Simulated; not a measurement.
# Where in k electrons pass: Σ5(210) grain boundary in fcc Pt, shift (0.5, 0.5)

Electrons pass Σ5(210) grain boundary in fcc Pt, shift (0.5, 0.5) along the stacking direction (PBE). Each point is one wave vector in the plane, which is kept on the way through; one spin is counted, at the Fermi level. The mesh has 18 × 18 points. Spin–orbit coupling is left out.

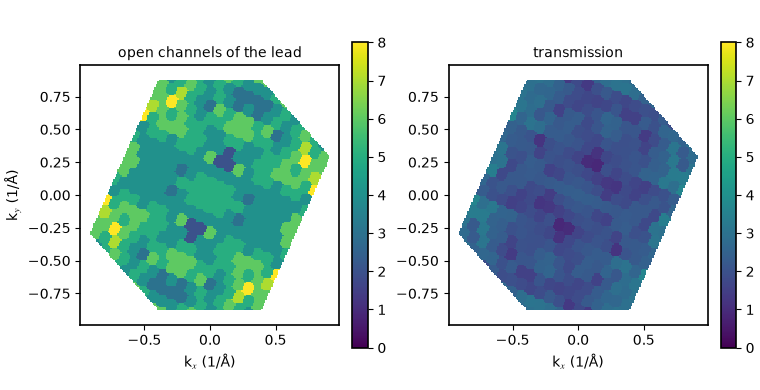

Averaged over the zone the lead offers 4.75 channels a cell and 2.2 pass, 46 %.

Unless a measurement is named, the values are calculated.

Run time: 42 min on 4 threads of Arm Neoverse N1, shared host (SCF and transmission, PBE, Pt, 48 atoms, k-mesh 7×7×1, cutoff 420 eV).
